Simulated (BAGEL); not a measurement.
# C3H4ClN (3-chloropropionitrile): HF/6-31G(d) (density fitting with qzvpp-jkfit, spherical functions)

What is the energy change on altering one bond length of C3H4ClN (3-chloropropionitrile) at HF/6-31G* (density fitting with qzvpp-jkfit, spherical functions)? 

The results are computed with BAGEL 1.2.2.

4 further runs of the same task are left out: 3 that didn't finish, 1 set aside as unsound or not needed.

### 1 The system as given

C3H4ClN: 9 atoms, total charge 0, spin state singlet. As SMILES, `N#CCCCl`. Geometry: relaxed at GFN2-xTB. This is one conformer, not always the lowest.

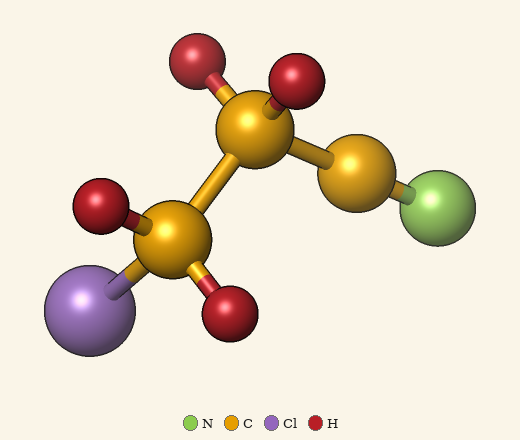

The structure, seen from a chosen angle (nitrogen green, carbon amber, chlorine purple, hydrogen red).

### 2 A single-point energy at HF/6-31G(d) (density fitting with qzvpp-jkfit, spherical functions)

input.json reads:

```json
{ "bagel" : [

{
  "title" : "molecule",
  "basis" : "6-31gs.json",
  "df_basis" : "qzvpp-jkfit",
  "angstrom" : true,
  "geometry" : [
    { "atom" : "N", "xyz" : [       0.678920,      -1.172900,      -2.196840 ] },
    { "atom" : "C", "xyz" : [       0.676850,      -0.645040,      -1.184380 ] },
    { "atom" : "C", "xyz" : [       0.671570,       0.012390,       0.101520 ] },
    { "atom" : "C", "xyz" : [      -0.748300,       0.200630,       0.627870 ] },
    { "atom" : "Cl", "xyz" : [      -1.655990,       1.341840,      -0.411030 ] },
    { "atom" : "H", "xyz" : [       1.240500,      -0.602830,       0.805660 ] },
    { "atom" : "H", "xyz" : [       1.168590,       0.980890,      -0.000830 ] },
    { "atom" : "H", "xyz" : [      -1.299020,      -0.740100,       0.626980 ] },
    { "atom" : "H", "xyz" : [      -0.733140,       0.625120,       1.631050 ] }
  ]
},

{
  "title" : "hf"
},

{
  "title" : "print",
  "file" : "orbitals.molden",
  "orbitals" : true
}

]}
```

The basis set 6-31G* is read from a file made from the Basis Set Exchange's data (not shown).

Run with:

```
$ BAGEL_NUM_THREADS=1 BAGEL input.json > input.out
```

The log of the run:

```text
* using 1 threads per process

  ===============================================================
  ===============================================================

  *** Geometry ***

  { "atom" : "N", "xyz" : [      1.282973,     -2.216460,     -4.151426 ] },
  { "atom" : "C", "xyz" : [      1.279061,     -1.218949,     -2.238154 ] },
  { "atom" : "C", "xyz" : [      1.269083,      0.023414,      0.191845 ] },
  { "atom" : "C", "xyz" : [     -1.414082,      0.379136,      1.186502 ] },
  { "atom" : "Cl", "xyz" : [     -3.129368,      2.535710,     -0.776734 ] },
  { "atom" : "H", "xyz" : [      2.344205,     -1.139184,      1.522477 ] },
  { "atom" : "H", "xyz" : [      2.208315,      1.853613,     -0.001568 ] },
  { "atom" : "H", "xyz" : [     -2.454792,     -1.398586,      1.184820 ] },
  { "atom" : "H", "xyz" : [     -1.385434,      1.181306,      3.082238 ] },

  Number of auxiliary basis functions:      502

  Since a DF basis is specified, we compute 2- and 3-index integrals:
    o Being stored without compression. Storage requirement is 0.027 GB

  Number of basis functions:       82
  Number of electrons      :       46

    * METHOD: MOLECULE                             0.30

  *** RHF ***

  === Nuclear Repulsion ===
   192.7898444401

      * DIIS with orbital gradients will be used.

  === RHF iteration (6-31gs.json) ===
      0       -629.64691154          0.01906484           0.07
      1       -629.74510373          0.01645269           0.07
      2       -629.85135392          0.00217087           0.06
      3       -629.85441029          0.00061141           0.06
      4       -629.85465384          0.00013564           0.07
      5       -629.85467155          0.00004559           0.07
      6       -629.85467283          0.00001859           0.06
      7       -629.85467307          0.00000282           0.06
      8       -629.85467307          0.00000083           0.06
      9       -629.85467307          0.00000044           0.06
     10       -629.85467307          0.00000024           0.06
     11       -629.85467307          0.00000014           0.06
     12       -629.85467307          0.00000004           0.07
     13       -629.85467307          0.00000002           0.06
     14       -629.85467307          0.00000001           0.06
    * SCF iteration converged.

    * Permanent dipole moment:
           (   -0.388935,    -0.188956,    -1.811325) a.u.

    * METHOD: HF                                   1.18

    * METHOD: PRINT                                0.02

  ===============================================================
```

Run time: 1.6 s. Hardware: 1 thread of Arm Neoverse V1, shared host; peak memory 0.12 GiB.

### 3 The distorted shape at the same level

job.json reads:

```json
{ "bagel" : [

{
  "title" : "molecule",
  "basis" : "6-31gs.json",
  "df_basis" : "qzvpp-jkfit",
  "angstrom" : true,
  "geometry" : [
    { "atom" : "N", "xyz" : [       0.666792,      -1.512484,      -2.999366 ] },
    { "atom" : "C", "xyz" : [       0.664722,      -0.984624,      -1.986906 ] },
    { "atom" : "C", "xyz" : [       0.659442,      -0.327194,      -0.701006 ] },
    { "atom" : "C", "xyz" : [      -0.760428,      -0.138954,      -0.174656 ] },
    { "atom" : "Cl", "xyz" : [      -1.668118,       1.002256,      -1.213556 ] },
    { "atom" : "H", "xyz" : [       1.228372,      -0.942414,       0.003134 ] },
    { "atom" : "H", "xyz" : [       1.156462,       0.641306,      -0.803356 ] },
    { "atom" : "H", "xyz" : [      -1.311148,      -1.079684,      -0.175546 ] },
    { "atom" : "H", "xyz" : [      -0.733140,       0.625120,       1.631050 ] }
  ]
},

{
  "title" : "hf"
},

{
  "title" : "print",
  "file" : "orbitals.molden",
  "orbitals" : true
}

]}
```

The basis set 6-31G* is read from a file made from the Basis Set Exchange's data (not shown).

Run with:

```
$ BAGEL_NUM_THREADS=1 BAGEL job.json > job.out
```

The log of the run:

```text
* using 1 threads per process

  ===============================================================
  ===============================================================

  *** Geometry ***

  { "atom" : "N", "xyz" : [      1.260054,     -2.858181,     -5.667980 ] },
  { "atom" : "C", "xyz" : [      1.256143,     -1.860670,     -3.754708 ] },
  { "atom" : "C", "xyz" : [      1.246165,     -0.618307,     -1.324709 ] },
  { "atom" : "C", "xyz" : [     -1.437001,     -0.262585,     -0.330052 ] },
  { "atom" : "Cl", "xyz" : [     -3.152286,      1.893989,     -2.293288 ] },
  { "atom" : "H", "xyz" : [      2.321287,     -1.780904,      0.005922 ] },
  { "atom" : "H", "xyz" : [      2.185396,      1.211893,     -1.518123 ] },
  { "atom" : "H", "xyz" : [     -2.477711,     -2.040307,     -0.331734 ] },
  { "atom" : "H", "xyz" : [     -1.385434,      1.181306,      3.082238 ] },

  Number of auxiliary basis functions:      502

  Since a DF basis is specified, we compute 2- and 3-index integrals:
    o Being stored without compression. Storage requirement is 0.027 GB

  Number of basis functions:       82
  Number of electrons      :       46

    * METHOD: MOLECULE                             0.26

  *** RHF ***

  === Nuclear Repulsion ===
   189.8152190801

      * DIIS with orbital gradients will be used.

  === RHF iteration (6-31gs.json) ===
      0       -629.48521915          0.01910962           0.07
      1       -629.58950768          0.01669957           0.06
      2       -629.70059074          0.00236689           0.06
      3       -629.70469412          0.00075452           0.06
      4       -629.70512874          0.00017669           0.06
      5       -629.70516851          0.00007200           0.06
      6       -629.70517236          0.00003338           0.06
      7       -629.70517349          0.00000715           0.06
      8       -629.70517357          0.00000355           0.06
      9       -629.70517358          0.00000210           0.06
     10       -629.70517358          0.00000093           0.06
     11       -629.70517358          0.00000042           0.06
     12       -629.70517358          0.00000017           0.06
     13       -629.70517358          0.00000009           0.06
     14       -629.70517358          0.00000003           0.06
     15       -629.70517358          0.00000002           0.06
     16       -629.70517358          0.00000001           0.06
    * SCF iteration converged.

    * Permanent dipole moment:
           (   -0.362161,    -0.119702,    -1.341571) a.u.

    * METHOD: HF                                   1.22

    * METHOD: PRINT                                0.02

  ===============================================================
```

It took 1.6 s on 1 thread of Arm Neoverse V1, shared host; peak memory 0.12 GiB.

### 4 Summary of results

At HF/6-31G* (density fitting with qzvpp-jkfit, spherical functions):

| quantity | value |
| --- | --- |
| first shape: total energy | -629.85467 Eh |
| first shape: dipole moment | 4.73 D |
| first shape: HOMO energy | -12.22 eV |
| first shape: LUMO energy | 4.54 eV |
| first shape: HOMO–LUMO gap | 16.75 eV |
| distorted shape: total energy | -629.70517 Eh |
| distorted shape: dipole moment | 3.55 D |
| distorted shape: HOMO energy | -10.74 eV |
| distorted shape: LUMO energy | 1.06 eV |
| distorted shape: HOMO–LUMO gap | 11.80 eV |
| energy change with the C4–H9 bond stretched from 1.089 to 1.961 Å | 4.068 eV |

What this shows: With the C4–H9 bond stretched from 1.089 to 1.961 Å the energy rises by 4.07 eV (393 kJ/mol). The first shape isn't relaxed at this level, so the change isn't measured from a minimum. A restricted reference can't describe the breaking bond well at this length.
